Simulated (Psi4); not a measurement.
# A workflow on CH4OS (SMILES C[SH]=O)

We compute the energy (SVWN-RPA/STO-3G), then a transition-state search (SVWN-RPA/STO-3G), then the harmonic vibrations (SVWN-RPA/STO-3G), then a reaction path (SVWN-RPA/STO-3G) of CH4OS. 

Program for the calculation: Psi4 1.11.

### Step 1. The structure to begin with

The species is CH4OS (7 atoms), meant as a singlet with charge 0. As SMILES, `C[SH]=O`. Geometry: relaxed at GFN2-xTB.

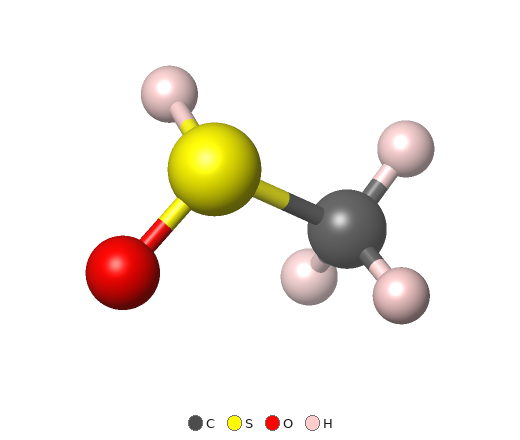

Viewed from a chosen angle; carbon dark grey, sulfur yellow, oxygen red, hydrogen pink.

### Step 2. The energy at SVWN-RPA/STO-3G (density fitting) (run 1)

calc.py

```python
import psi4

psi4.set_memory('1600 MB')
psi4.set_num_threads(1)
psi4.set_output_file('output.dat', False)

m = psi4.geometry("""
0 1
C     -1.07234399     0.76883507    -0.50962134
S      2.16284824    -0.42996939     0.07116709
O      2.09262602    -3.15055139    -0.37399570
H     -1.39337066     0.74239781    -2.53540775
H     -2.43020669    -0.44748715     0.42431910
H     -1.17983161     2.68635907     0.20138811
H      1.82027869    -0.16960292     2.72215048
units bohr
symmetry c1
""")

psi4.set_options({
    'basis': 'STO-3G',
})

e_tot, wfn = psi4.energy("svwn", molecule=m, return_wfn=True)
print(f'svwn energy: {e_tot:.10f} Eh')
```

Command:

```console
$ python calc.py
```

output.dat:

```text
[...]
  Running in c1 symmetry.
[...]
  Nuclear repulsion =  117.382402388736580
[...]
  Multiplicity = 1
[...]
  Nalpha       = 17
  Nbeta        = 17
[...]
    Number of basis functions: 23
[...]
   @DF-RKS iter   1:  -505.97225805276855   -6.99966e-01   2.07033e-02 DIIS/ADIIS
[...]
   @DF-RKS iter   9:  -506.16529807000160   -1.05424e-08   8.25750e-07 DIIS
[...]
    Orbital Energies [Eh]
    ---------------------
    Doubly Occupied:
       1A    -86.785723     2A    -18.197767     3A     -9.583380
       4A     -7.478999     5A     -5.537637     6A     -5.532871
       7A     -5.523881     8A     -0.889300     9A     -0.647266
      10A     -0.525841    11A     -0.385079    12A     -0.355105
      13A     -0.329632    14A     -0.292296    15A     -0.219107
      16A     -0.073489    17A     -0.035361
[...]
  @DF-RKS Final Energy:  -506.16529807000160
   => Energetics <=
    Nuclear Repulsion Energy =            117.3824023887365797
    One-Electron Energy =                -935.0732130634892201
    Two-Electron Energy =                 351.2734383921671224
    DFT Exchange-Correlation Energy =     -39.7479257874161505
    Empirical Dispersion Energy =           0.0000000000000000
    VV10 Nonlocal Energy =                  0.0000000000000000
    Total Energy =                       -506.1652980700015974
[...]
 Multipole Moments:
 ------------------------------------------------------------------------------------
     Multipole            Electronic (a.u.)      Nuclear  (a.u.)        Total (a.u.)
 ------------------------------------------------------------------------------------
 L = 1.  Multiply by 2.5417464519 to convert [e a0] to [Debye]
 Dipole X            :          4.1024041           -4.2493795           -0.1469754
 Dipole Y            :         -2.1940941            3.0090624            0.8149684
 Dipole Z            :         -0.4887386            0.6845709            0.1958323
 Magnitude           :                                                    0.8509557
[...]
```

Standard output:

```text
svwn energy: -506.1652980700 Eh
```

Wall time 2.5 s (1 thread of Intel Xeon 6975P-C (Granite Rapids), shared host); peak memory 0.22 GiB.

### Step 3. A transition-state search at SVWN-RPA/STO-3G (density fitting, full hess every 0) (run 2)

job.dat

```
memory 1600 MB

molecule {
  0 1
  C     -0.567460     0.406850    -0.269680
  S      1.144530    -0.227530     0.037660
  O      1.107370    -1.667200    -0.197910
  H     -1.125200    -0.377602    -0.771478
  H     -1.039911     0.646088     0.676051
  H     -0.494565     1.281559    -0.905295
  H      0.963250    -0.089750     1.440500
  units angstrom
  symmetry c1
}

set {
  basis STO-3G
  opt_type ts
  full_hess_every 0
  geom_maxiter 40
}

energy_value, wavefunction = optimize('svwn', return_wfn=True)
```

Command:

```console
$ psi4 -n 1 job.dat job.out
```

job.out:

```text
[...]
  Running in c1 symmetry.
[...]
  Nuclear repulsion =  117.410076091616389
[...]
  Multiplicity = 1
[...]
  Nalpha       = 17
  Nbeta        = 17
[...]
    Number of basis functions: 23
[...]
   @DF-RKS iter   1:  -505.97097951477815   -6.98044e-01   2.06698e-02 ADIIS/DIIS
[...]
  ==> Harmonic Vibrational Analysis <==
[...]
  Freq [cm^-1]                430.2471i           361.7159i           316.1411i
[...]
  IR activ [km/mol]             4.8305              0.2069              6.8731
[...]
  Freq [cm^-1]                208.5019i            185.4985            726.5480
[...]
  IR activ [km/mol]             0.6907              2.0589             14.1778
[...]
  Freq [cm^-1]                 778.5590            909.3052            974.0701
[...]
  IR activ [km/mol]            28.4764              5.4412             21.8326
[...]
  Freq [cm^-1]                1076.8551           1370.7260           1504.1410
[...]
  IR activ [km/mol]            15.5395              7.9623             35.8023
[...]
  Freq [cm^-1]                1597.9336           1608.2605           2490.7450
[...]
  IR activ [km/mol]             8.4022              9.3699             284.6208
[...]
  Freq [cm^-1]                3393.9703           3599.7928           3613.2428
[...]
  IR activ [km/mol]             8.3089              0.9749              0.2973
[...]
  Total E_0, Enthalpy at 0 [K]                                                         -506.10918069 [Eh]
[...]
   @DF-RKS iter   8:  -506.19388629324027   -5.68434e-14   2.89881e-09 DIIS
[...]
  @DF-RKS Final Energy:  -506.19388629324027
   => Energetics <=
    Nuclear Repulsion Energy =            109.5048650193040203
    One-Electron Energy =                -920.1430559064867793
    Two-Electron Energy =                 344.0756163712089233
    DFT Exchange-Correlation Energy =     -39.6313117772664256
    Empirical Dispersion Energy =           0.0000000000000000
    VV10 Nonlocal Energy =                  0.0000000000000000
    Total Energy =                       -506.1938862932402685
[...]
  -Total Gradient:
     Atom            X                  Y                   Z
    ------   -----------------  -----------------  -----------------
       1       -0.000114343438     0.000043713944    -0.000017599343
       2        0.000077121526    -0.000274403352    -0.000058141128
       3       -0.000081693213     0.000055696540    -0.000019393358
       4       -0.000036846444     0.000028613950    -0.000025534320
       5       -0.000002476434    -0.000009367131    -0.000005775993
       6        0.000013273038     0.000010067197     0.000011535683
       7        0.000005821356    -0.000051229258    -0.000014825002
[...]
```

The script printed:

```text
Warning: thermodynamics relations excluded imaginary frequencies: ['430.2471i' '361.7159i' '316.1411i' '208.5019i']
Warning: used thermodynamics relations inappropriate for low-frequency modes: ['185.4985']
Optimizer: Optimization complete!
```

It took 31 s on 1 thread of Intel Xeon 6975P-C (Granite Rapids), shared host; peak memory 0.3 GiB.

Steps, from the record of the run:

```csv
step,energy from the first frame kept (eV),largest force (eV/Å)
0,0.0000,9.7964
1,-0.6851,3.2606
2,-0.8012,1.3454
3,-0.8413,0.2213
4,-0.8430,0.0811
5,-0.8274,0.3303
6,-0.8393,0.2184
7,-0.8251,0.4538
8,-0.8272,0.2044
9,-0.8261,0.3155
10,-0.8276,0.1232
11,-0.8277,0.0463
12,-0.8277,0.0150
```

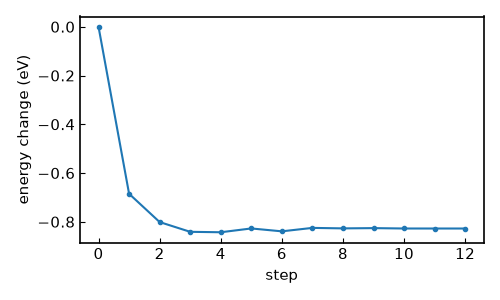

Energy along the run.

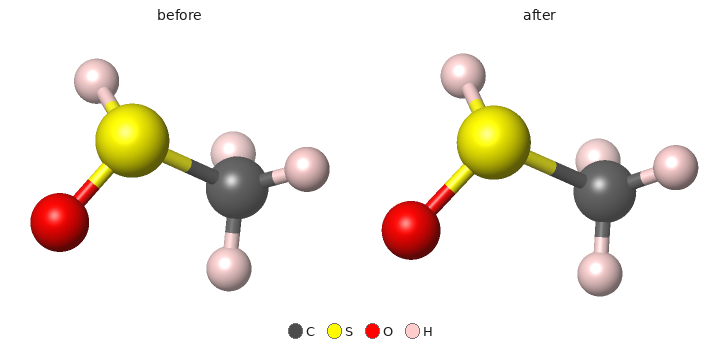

Before and after, at one scale.

After the run. Bond lengths: C1–S2 1.971 Å, S2–O3 1.606 Å, C1–H4 1.098 Å, C1–H5 1.097 Å, C1–H6 1.098 Å, S2–H7 1.472 Å. Angles: C1–S2–O3 107.2°, C1–S2–H7 88.7°, O3–S2–H7 106.1°, S2–C1–H4 107.1°, S2–C1–H5 110.2°, S2–C1–H6 107.9°, H4–C1–H5 110.5°, H4–C1–H6 110.3°, H5–C1–H6 110.7°.

### Step 4. The harmonic vibrations at SVWN-RPA/STO-3G (density fitting) (run 3)

job.py

```python
import psi4

psi4.set_memory(1600000000)
psi4.set_num_threads(1)
psi4.set_output_file('psi4.out', False)

geom = psi4.geometry("""
C
S 1 1.970623
O 2 1.606132 1 107.21356
H 1 1.097974 2 107.05411 3 -20.81755
H 1 1.096577 4 110.54092 2 -120.02701
H 1 1.097832 5 110.71569 4 122.59064
H 2 1.472235 3 106.10977 4 102.30023
symmetry c1
""")

psi4.set_options({
    'basis': 'STO-3G',
    'rotational_symmetry_number': 1,
})

e_tot = psi4.frequencies("svwn")
print('E =', round(e_tot, 9))
for k in ('ZPVE', 'ENTHALPY', 'GIBBS FREE ENERGY'):
    print(f'{k}: {psi4.variable(k):.8f} Eh')
```

Command:

```console
$ python job.py
```

psi4.out:

```text
[...]
  Running in c1 symmetry.
[...]
  Nuclear repulsion =  109.504866740981228
[...]
  Multiplicity = 1
[...]
  Nalpha       = 17
  Nbeta        = 17
[...]
    Number of basis functions: 23
[...]
   @DF-RKS iter   1:  -505.96629725230741   -9.83554e-01   2.18560e-02 DIIS/ADIIS
[...]
  -Total Gradient:
     Atom            X                  Y                   Z
    ------   -----------------  -----------------  -----------------
       1       -0.000001102763     0.000001739599    -0.000123774555
       2        0.000043114672    -0.000241022550     0.000157219055
       3        0.000008388424     0.000022442814    -0.000097765547
       4        0.000020558973     0.000010550833    -0.000047908656
       5        0.000004026971    -0.000010574456     0.000000071407
       6       -0.000007611993     0.000015211820     0.000010726357
       7        0.000009929226    -0.000048315581     0.000020773587
[...]
   @DF-RKS iter  13:  -506.19388629260709   -3.97904e-13   1.07920e-09 DIIS
[...]
  @DF-RKS Final Energy:  -506.19388629260709
   => Energetics <=
    Nuclear Repulsion Energy =            109.5048667409812282
    One-Electron Energy =                -920.1430588726344695
    Two-Electron Energy =                 344.0756176213599815
    DFT Exchange-Correlation Energy =     -39.6313117823138370
    Empirical Dispersion Energy =           0.0000000000000000
    VV10 Nonlocal Energy =                  0.0000000000000000
    Total Energy =                       -506.1938862926070897
[...]
  ==> Harmonic Vibrational Analysis <==
[...]
  Freq [cm^-1]                126.6417i            289.4484            598.8690
[...]
  IR activ [km/mol]             0.6087              2.3651             39.0943
[...]
  Freq [cm^-1]                 777.2909            895.2994            952.0118
[...]
  IR activ [km/mol]             0.1255              4.4065             16.6023
[...]
  Freq [cm^-1]                1006.5096           1051.0536           1353.5656
[...]
  IR activ [km/mol]             2.7246             32.6530              0.9103
[...]
  Freq [cm^-1]                1612.5836           1614.8260           2134.8980
[...]
  IR activ [km/mol]             6.5923              7.7210             261.4231
[...]
  Freq [cm^-1]                3284.5507           3492.2078           3501.3811
[...]
  IR activ [km/mol]            10.7085              0.2081              0.0887
[...]
  Total E_0, Enthalpy at 0 [K]                                                         -506.14248059 [Eh]
[...]
  Total H, Enthalpy at  298.15 [K]                                                     -506.13784371 [Eh]
[...]
```

The script printed:

```text
Warning: thermodynamics relations excluded imaginary frequencies: ['126.6417i']
Warning: used thermodynamics relations inappropriate for low-frequency modes: ['289.4484' '598.8690']
E = -506.193886293
ZPVE: 0.05140570 Eh
ENTHALPY: -506.13784371 Eh
GIBBS FREE ENERGY: -506.16845867 Eh
```

Run time: 15 s. Hardware: 1 thread of Intel Xeon 6975P-C (Granite Rapids), shared host; peak memory 0.24 GiB.

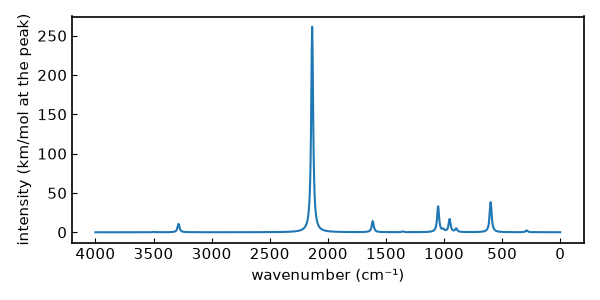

Harmonic infrared spectrum, unscaled, lines broadened by 10 cm⁻¹.

### Step 5. A reaction path at SVWN-RPA/STO-3G (density fitting, full hess every 0, irc direction backward, irc points 6, irc step size 0.2) (run 4)

ch4os.xyz

```xyz
7
CH4OS
C     -0.649808     0.479349    -0.279104
S      1.174416    -0.201836     0.023468
O      1.123166    -1.796422    -0.161813
H     -1.186956    -0.284266    -0.856954
H     -1.150490     0.659160     0.679784
H     -0.571060     1.409721    -0.856549
H      0.993777     0.048173     1.463031
```

run.py

```python
import psi4

psi4.set_memory('1600 MB')
psi4.set_num_threads(1)
psi4.set_output_file('run.log', False)

with open('ch4os.xyz') as f:
    atoms = ''.join(f.readlines()[2:])
mol = psi4.geometry('0 1\n' + atoms + 'symmetry c1')

options = {'opt_type': 'irc', 'irc_points': 6, 'irc_step_size': 0.2, 'full_hess_every': 0, 'geom_maxiter': 90, 'irc_direction': 'backward', 'g_convergence': 'gau_loose'}
psi4.set_options(options)

result = psi4.optimize("svwn/STO-3G")
print(f'total energy {result:.8f} hartree = {result * 27.211386:.5f} eV')
print(mol.to_string(dtype='xyz', units='Angstrom'))
for k, v in sorted(psi4.core.scalar_variables().items()):
    print(f'{k:45s} {v:18.10f}')
```

Command:

```console
$ python run.py
```

run.log:

```text
[...]
  Running in c1 symmetry.
[...]
  Nuclear repulsion =  109.504858746383391
[...]
  Multiplicity = 1
[...]
  Nalpha       = 17
  Nbeta        = 17
[...]
    Number of basis functions: 23
[...]
   @DF-RKS iter   0:  -506.19331633325726   -5.06193e+02   1.58709e-03
[...]
   @DF-RKS iter   9:  -506.19430895747098   -4.54747e-13   2.23017e-09 DIIS
[...]
    Orbital Energies [Eh]
    ---------------------
    Doubly Occupied:
       1A    -86.748174     2A    -18.203393     3A     -9.583735
       4A     -7.444351     5A     -5.502517     6A     -5.498681
       7A     -5.490688     8A     -0.812689     9A     -0.625120
      10A     -0.527966    11A     -0.364042    12A     -0.339949
      13A     -0.309971    14A     -0.284350    15A     -0.222207
      16A     -0.059788    17A     -0.032419
[...]
  @DF-RKS Final Energy:  -506.19430895747098
   => Energetics <=
    Nuclear Repulsion Energy =            109.5736378181278781
    One-Electron Energy =                -920.2787506209959929
    Two-Electron Energy =                 344.1424288984052282
    DFT Exchange-Correlation Energy =     -39.6316250530080580
    Empirical Dispersion Energy =           0.0000000000000000
    VV10 Nonlocal Energy =                  0.0000000000000000
    Total Energy =                       -506.1943089574709802
[...]
 Multipole Moments:
 ------------------------------------------------------------------------------------
     Multipole            Electronic (a.u.)      Nuclear  (a.u.)        Total (a.u.)
 ------------------------------------------------------------------------------------
 L = 1.  Multiply by 2.5417464519 to convert [e a0] to [Debye]
 Dipole X            :          4.4563374           -4.6711473           -0.2148100
 Dipole Y            :         -2.2636073            3.0086228            0.7450154
 Dipole Z            :         -0.4538649            0.7677364            0.3138715
 Magnitude           :                                                    0.8364847
[...]
  -Total Gradient:
     Atom            X                  Y                   Z
    ------   -----------------  -----------------  -----------------
       1        0.000084147750     0.000111203161    -0.000002051418
       2        0.000149330737     0.000225421380    -0.000598620331
       3       -0.000274104449    -0.000351317260     0.000460935528
       4       -0.000053041822    -0.000067868208    -0.000395705888
       5       -0.000140984690    -0.000254636099     0.000185166680
       6        0.000022199010     0.000202086390     0.000253836510
       7        0.000088752734    -0.000039865432    -0.000075580097
[...]
```

Standard output:

```text
Warning: thermodynamics relations excluded imaginary frequencies: ['126.6412i']
Warning: used thermodynamics relations inappropriate for low-frequency modes: ['289.4485' '598.8686']
Optimizer: Optimization complete!
total energy -506.19430896 hartree = -13774.24873 eV
7
0 1 CH4OS
C                    -1.383550680949     0.879477021210    -0.192476919164
S                     0.437550252879     0.229121811163     0.172295590063
O                     0.478265334538    -1.320041860503    -0.251372903540
H                    -1.960215163053     0.033430907985    -0.591010457557
H                    -1.832236499507     1.251212336739     0.737039632087
H                    -1.317752195980     1.681388013629    -0.938910063929
H                     0.112716510621     0.243587118764     1.608264775435

CURRENT ENERGY                                   -506.1943089575
CURRENT REFERENCE ENERGY                         -506.1943089575
DD SOLVATION ENERGY                                 0.0000000000
DFT FUNCTIONAL TOTAL ENERGY                      -506.1943089575
DFT TOTAL ENERGY                                 -506.1943089575
DFT VV10 ENERGY                                     0.0000000000
DFT XC ENERGY                                     -39.6316250530
GRID ELECTRONS ALPHA                               17.0000178520
GRID ELECTRONS BETA                                17.0000178520
GRID ELECTRONS TOTAL                               34.0000357041
NUCLEAR REPULSION ENERGY                          109.5736378181
ONE-ELECTRON ENERGY                              -920.2787506210
OPTIMIZATION ITERATIONS                            12.0000000000
PCM POLARIZATION ENERGY                             0.0000000000
PE ENERGY                                           0.0000000000
SCF ITERATION ENERGY                             -506.1943089575
SCF ITERATIONS                                      9.0000000000
SCF TOTAL ENERGY                                 -506.1943089575
TWO-ELECTRON ENERGY                               344.1424288984
XC GRID RADIAL POINTS                              75.0000000000
XC GRID SPHERICAL POINTS                          302.0000000000
XC GRID TOTAL POINTS                           149349.0000000000
```

Wall time 29 s (1 thread of Intel Xeon 6975P-C (Granite Rapids), shared host); peak memory 0.29 GiB.

Steps, from the record of the run:

```csv
step,energy from the first frame kept (eV),largest force (eV/Å)
0,0.0000,0.0150
1,-0.0005,0.0176
2,-0.0005,0.0112
3,-0.0016,0.0242
4,-0.0016,0.0174
5,-0.0034,0.0303
6,-0.0034,0.0232
7,-0.0056,0.0287
8,-0.0056,0.0281
9,-0.0084,0.0358
10,-0.0084,0.0324
11,-0.0115,0.0338
```

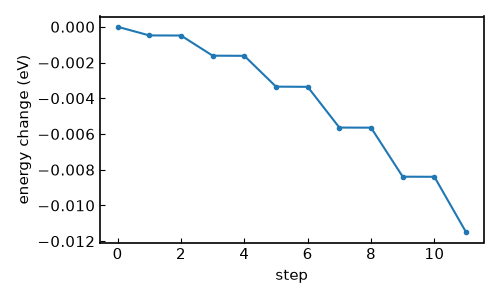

Energy along the run.

### Step 6. What came out

| quantity | value |
| --- | --- |
| run 1, SVWN-RPA/STO-3G: total energy | -506.16530 Eh |
| run 1, SVWN-RPA/STO-3G: dipole moment | 2.16 D |
| run 1, SVWN-RPA/STO-3G: HOMO energy | -0.96 eV |
| run 1, SVWN-RPA/STO-3G: LUMO energy | 3.98 eV |
| run 1, SVWN-RPA/STO-3G: HOMO–LUMO gap | 4.94 eV |
| run 2, SVWN-RPA/STO-3G: total energy at the end | -506.19389 Eh |
| run 2, SVWN-RPA/STO-3G: dipole moment | 2.12 D |
| run 2, SVWN-RPA/STO-3G: HOMO energy | -0.89 eV |
| run 2, SVWN-RPA/STO-3G: LUMO energy | 2.68 eV |
| run 2, SVWN-RPA/STO-3G: HOMO–LUMO gap | 3.57 eV |
| run 3, SVWN-RPA/STO-3G: lowest harmonic wavenumber | 127i cm⁻¹ (imaginary) |
| run 3, SVWN-RPA/STO-3G: highest harmonic wavenumber | 3501 cm⁻¹ |
| run 4, SVWN-RPA/STO-3G: total energy at the end | -506.19431 Eh |
| run 4, SVWN-RPA/STO-3G: dipole moment | 2.13 D |
| run 4, SVWN-RPA/STO-3G: HOMO energy | -0.88 eV |
| run 4, SVWN-RPA/STO-3G: LUMO energy | 2.70 eV |
| run 4, SVWN-RPA/STO-3G: HOMO–LUMO gap | 3.58 eV |

What this shows: 1 mode is imaginary (lowest 127i cm⁻¹): a first-order saddle point, unless the integration grid spoils the Hessian.
